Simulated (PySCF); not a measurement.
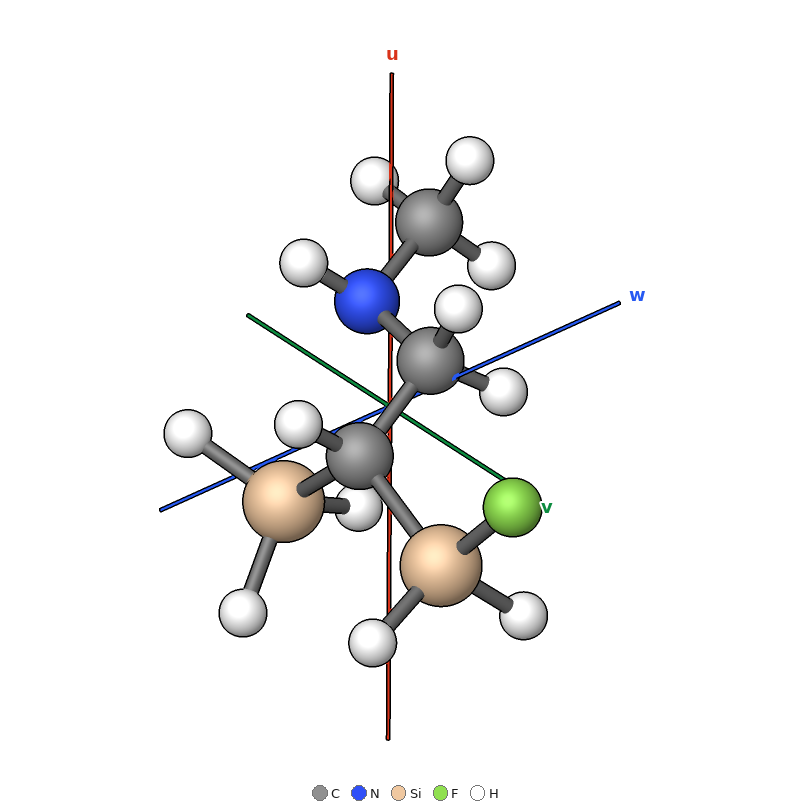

The lines u, v and w are the principal axes of the static dipole polarisability. Computed geometry: GFN2-xTB optimisation. No frequency run is at hand to confirm it as a minimum. Level of theory: PBE0/def2-SVPD (PySCF 2.14.0).

Along which axis is the molecule most polarisable, and along which least?

Most along u, least along v.

Give the three principal values.

u 112.8, v 83.5, w 99.2 bohr³; mean 98.5, anisotropy 25.4 bohr³.

The geometry is semi-empirical. Around Si such bond lengths and angles can be off by a tenth of an ångström or more and by several degrees, and values that hang on the shape move with them.

The TDDFT PBE0/def2-SVPD run behind this (19 atoms in its input) took 1.9 min (wall time) on one thread of Arm Neoverse N1, with a peak memory of 0.98 GiB. The host was shared with other jobs.
